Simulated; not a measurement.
## BiB (hypothetical): pressure against volume, fitted and tested on a withheld row

System: BiB (hypothetical), 1 B and 1 Bi in the cell, space group F-43m. From the study “Grüneisen parameters and expansion of BiB (hypothetical, F-43m)”.

Method: DFT PBE, scalar-relativistic, plane waves, PAW. Settings shared by all rows: cutoff 420 eV, 12×12×12 k-mesh, Gaussian occupations, smearing width 0.01 eV. The gap is near zero in part of this series and the runs use smearing, so partly filled states at the band edge can make or hide a soft mode on these k-meshes; denser meshes were not tried.

Each row is one run; the cell is scaled evenly and the fractional positions agree within 0.0002.

Computed values, one withheld (times on 4 threads of Arm Neoverse V2, shared host):

```csv
volume (Å³/atom),pressure (GPa),time
20.424,2.389,1.4 s
20.74,1.144,1.4 s
21.371,-1.052,1 s
21.687,?,1 s
22.108,-3.159,1.4 s
```

Choose a law, fit it, and give the withheld pressure (volume = 21.687 Å³/atom).

**Law.** The bulk modulus is B = −dP/d ln V, and it changes with volume, so the pressure is fitted as a parabola in u = ln(V/21.371). In symbols, P = c0 + c1 u + c2 u², with pressure in GPa.

**Fit.** Least squares on 4 rows gives c0 = -1.05176, c1 = -68.0443 and c2 = 173.739.

```csv
volume (Å³/atom),u,computed,fit,computed − fit
20.424,-0.045324,2.389,2.3892,-0.0002
20.74,-0.029971,1.144,1.1436,0.0004
21.371,0,-1.052,-1.0518,-0.0002
22.108,0.033905,-3.159,-3.1591,0.0001
```

At V = 21.371, where u = 0, the slope gives B = −dP/d ln V = 68 GPa. The fit crosses zero pressure at u = -0.0149, V = 21.06 Å³/atom.

**Prediction.** At volume = 21.687 Å³/atom, u = 0.014678, so the law predicts -2.0131 GPa. The computed value is -1.988 GPa, 0.0251 above the prediction (1.2 % of it). The row lies between fitted rows, so this is an interpolation.

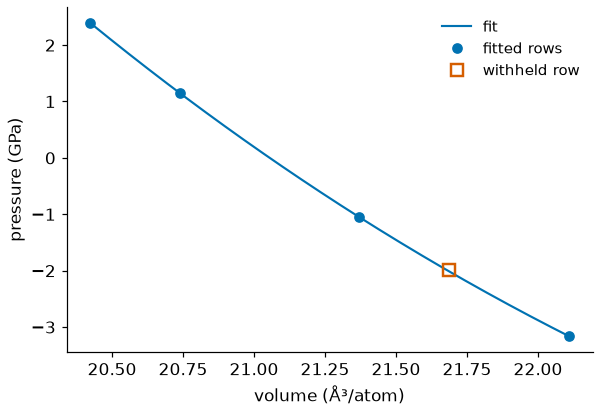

The rows, the fitted law and the withheld row.

[Logs are printed without paths, hosts, clocks, repeated set-up lines and the standing remarks that a program may print on its own settings, such as how far it seeks lower states.]

[Hosts, paths, dates, database ids (printed as entryN), source tags and the programs' standing remarks are cut or masked in the printed files.]

[A step with changed settings may run another functional than the one named; its input shows which.]
